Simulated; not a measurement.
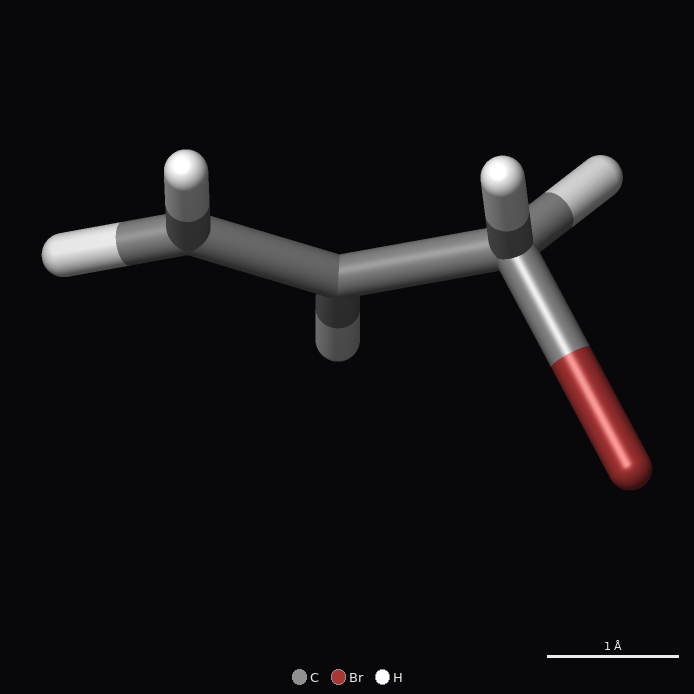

Starting geometry of the run.

Input:

```yaml
crystal:
  periodic: [false, false, false]
  atoms:
    - {symbol: C, position_ang: [-0.297273, 1.314140, -0.460864]}
    - {symbol: C, position_ang: [0.354107, 0.160085, -0.423311]}
    - {symbol: C, position_ang: [0.153346, -0.853416, 0.634035]}
    - {symbol: Br, position_ang: [-0.588913, -2.506691, -0.117766]}
    - {symbol: H, position_ang: [-0.112283, 2.042086, -1.241552]}
    - {symbol: H, position_ang: [-1.038995, 1.570456, 0.288955]}
    - {symbol: H, position_ang: [1.083381, -0.082617, -1.191187]}
    - {symbol: H, position_ang: [-0.551830, -0.526239, 1.394713]}
    - {symbol: H, position_ang: [1.086959, -1.164104, 1.099878]}
basis:
  gaussian: {orbitals: "6-31G*"}
hamiltonian: {xc: {name: PBE}}
md: {timestep: 0.5 fs, n_steps: 50, ensemble: nvt_nose_hoover, temperature: 500, initial_velocities: maxwell_boltzmann, seed: 308}
```

It was started with:

```sh
dft run in.yaml --threads 4 --pin off --events-out ev --progress --plain --max-ram 10444MiB
```

Output (its end):

```
mean field -73214.99219743 eV, -2690.6013363515 hartree, gradient 1.4e-5 eV, S^2 0.000000; 0 other end points of the search recorded, 0 dependent functions left out
the calculation of the forces begins
reference -73214.99222217 eV, -2690.6013372604 hartree; 29, 29 occupied and 61, 61 virtual orbitals, 1071 factors
1071 factors; their error is unknown
mean field -73214.99219743 eV, -2690.6013363515 hartree, gradient 1.4e-5 eV, S^2 0.000000; 1 other end points of the search recorded, 0 dependent functions left out
the calculation of the forces begins
reference -73214.99222217 eV, -2690.6013372604 hartree; 29, 29 occupied and 61, 61 virtual orbitals, 1071 factors
md step    50: t =    25.00 fs  T =   332.0 K  F+E_penalty+E_count = -73214.99219743 eV  E_kin = 0.300424 eV  conserved = -73214.69805648 eV  (49 SCF iters)
Total energy: -73214.99222217 eV, -2690.6013372604 hartree
Atom 0 at    -0.396591     1.180633    -0.512586 Å, force    -0.350511    -0.125149     0.440554 eV/Å
Atom 1 at     0.430192     0.113944    -0.360422 Å, force    -0.229086     1.372383    -0.942965 eV/Å
Atom 2 at     0.261366    -0.866135     0.707415 Å, force     1.180959    -0.628436     0.875026 eV/Å
Atom 3 at    -0.601213    -2.473901    -0.131203 Å, force    -0.009489    -0.148523     0.328034 eV/Å
Atom 4 at    -0.312780     1.928512    -1.326764 Å, force     0.095068    -0.449830     0.295082 eV/Å
Atom 5 at    -1.262683     1.321530     0.185371 Å, force     0.626267     0.026356    -0.384406 eV/Å
Atom 6 at     1.185414    -0.051632    -1.125158 Å, force     0.397375    -0.131686    -0.088370 eV/Å
Atom 7 at    -0.402845    -0.411449     1.446880 Å, force    -0.334851    -0.487988     0.387824 eV/Å
Atom 8 at     1.224838    -1.254413     1.228161 Å, force    -1.375731     0.572872    -0.910780 eV/Å
Dipole moment:     0.165785     0.388839     0.118437 e Å
```

The calculation finished and met its thresholds.

The run behind this (9 atoms in its input) took 28 s on 4 threads of Intel Xeon Platinum 8488C. The host was shared, so the time is rough. The program was a development build.
